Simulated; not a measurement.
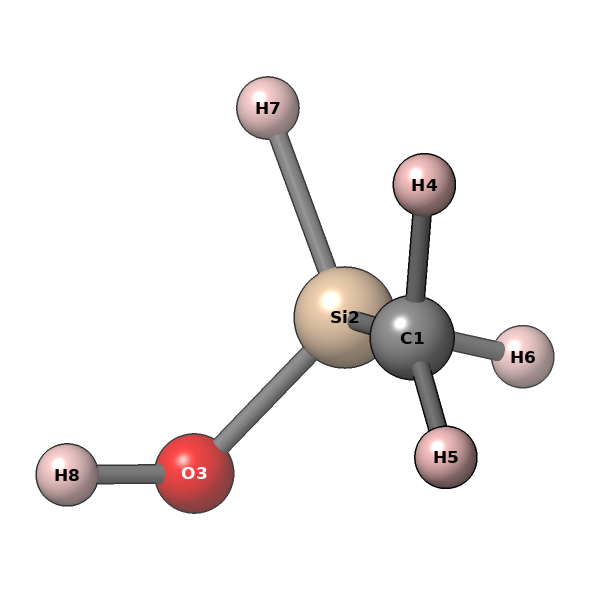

(Drawn from a calculation with the program.)

Si2 lies behind C1. The molecule seen a little off the C1–Si2 bond, C1 in front. Atoms fade into the background with distance from the viewer. Charge 0, doublet. Geometry: moved along internal coordinates away from the minimum.

Question: What is the torsion angle H4–C1–Si2–O3? The sign is positive where the front bond must turn clockwise to cover the back bond.

Answer: −140°, anticlinal.

The PBE-D4/def2-TZVPP run behind this (8 atoms in its input) needed 4.7 s of wall time on 4 threads (processor not recorded). The program was a development build.
